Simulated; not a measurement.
## Electronic structure of C$_{2}$H$_{5}$BS in real space

```yaml
atoms:
  - { symbol: C, position_ang: [-0.5133, 1.1770, -0.7663] }
  - { symbol: B, position_ang: [0.3830, -0.0361, -0.3413] }
  - { symbol: C, position_ang: [0.0548, -0.9331, 0.8572] }
  - { symbol: S, position_ang: [-0.7676, -2.0670, 0.0422] }
  - { symbol: H, position_ang: [-0.6434, 1.2259, -1.8500] }
  - { symbol: H, position_ang: [-1.4932, 1.2047, -0.2869] }
  - { symbol: H, position_ang: [0.0234, 2.0936, -0.4845] }
  - { symbol: H, position_ang: [0.2273, -0.9516, 1.9316] }
  - { symbol: H, position_ang: [1.4060, -0.2738, -0.9221] }
```

Geometry: PBE0-D4/def2-TZVP.

Level of theory: RKS PBE0-D4/def2-TZVPP.

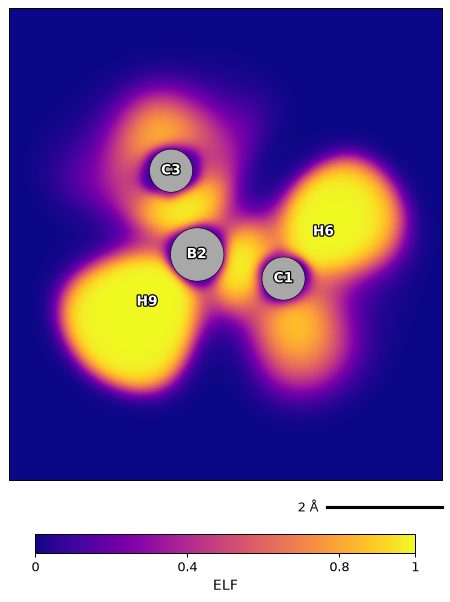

Figure 1. ELF on the plane of atoms C3, B2 and H9. Grey discs cover the atomic cores.

**Interpret the plot.**

- The section cuts through C, B and H sites.
- C–B (1.53 Å): the ELF peaks at about 0.95 between the atoms; localised, covalent bonding.
- C–H (1.09 Å): the ELF climbs to about 1 towards the hydrogen, as it does in any bond to H; a covalent bond by its length.
- B–H (1.20 Å): the ELF climbs to about 1 towards the hydrogen: an ordinary covalent bond to hydrogen.

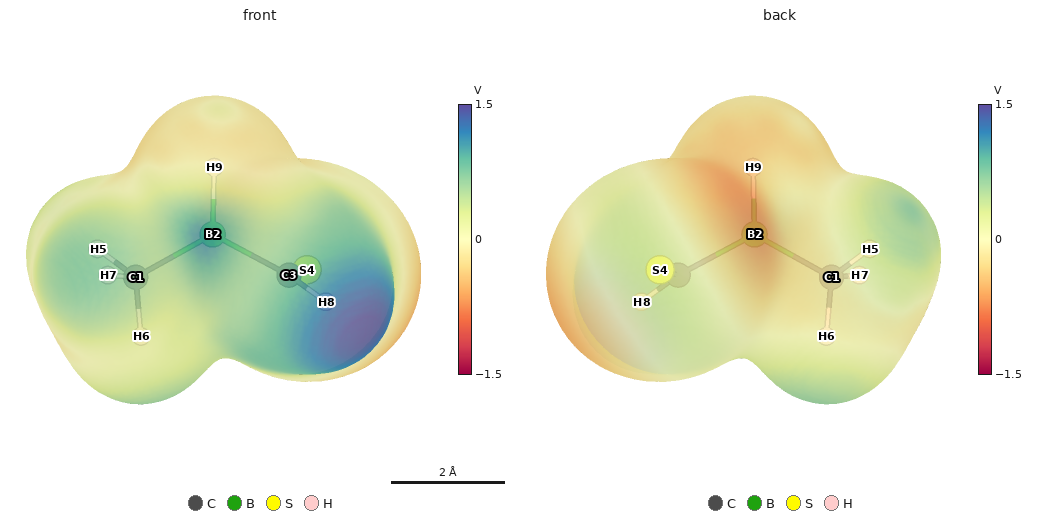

Figure 2. The electrostatic potential painted on the density surface at 0.002 e/bohr³, seen from the front and from behind; the colour scale runs from red (negative) to blue (positive).

**Which sites attract a positive test charge, and which a negative one?**

A positive charge is drawn to the negative regions and a negative charge to the positive ones. The most negative region (about −0.7 V) lies over S4, the most positive (about +1.4 V) over H8.

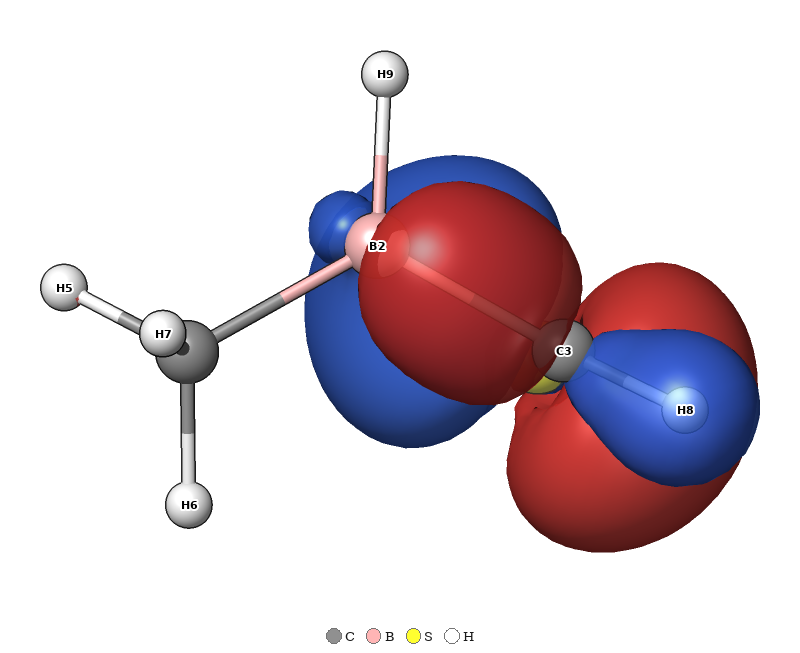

Figure 3. The HOMO at ±0.15 Å⁻³ᐟ² (blue and red are the two phases), seen at a tilt.

**Where does this orbital lie, and at what energy?**

Its weight (Hirshfeld) is mainly on S4 (about 70 %), C3 (about 10 %) and B2 (about 10 %); largely a lone pair of S4. Its energy is −6.96 eV.

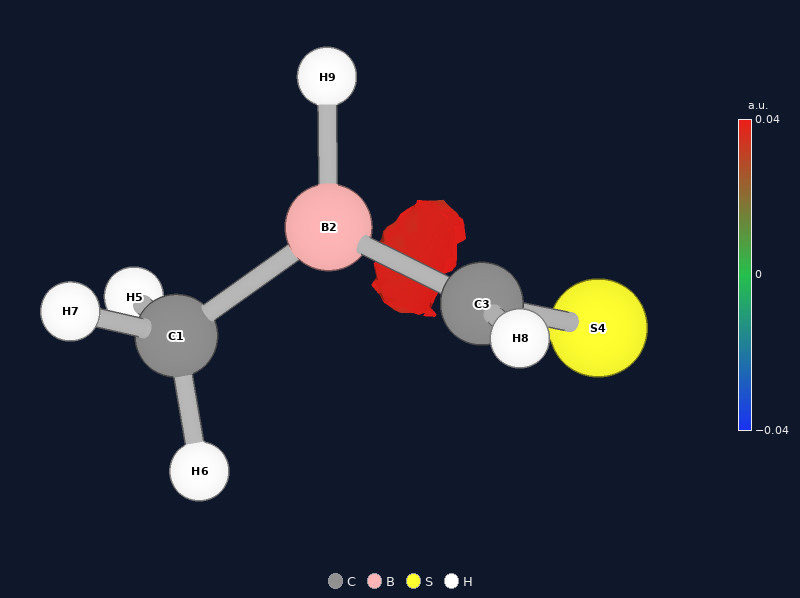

Figure 4. Non-covalent interaction (NCI) plot: the surface where the reduced density gradient is 0.5, for densities under 0.05 a.u., coloured by sign(λ₂)ρ; seen at a tilt.

**Identify the weak interactions.**

Near B2, C3 and S4: mostly steric crowding (olive to red).

Time and hardware: the PBE0-D4/def2-TZVPP run behind this (9 atoms in its input) took 2.5 s on 2 threads of Arm Neoverse V2. Command: `dft run in.yaml --threads 2 --pin off --events-out ev --progress --plain --max-ram 4352MiB`. The host was shared, and the program was a development build.
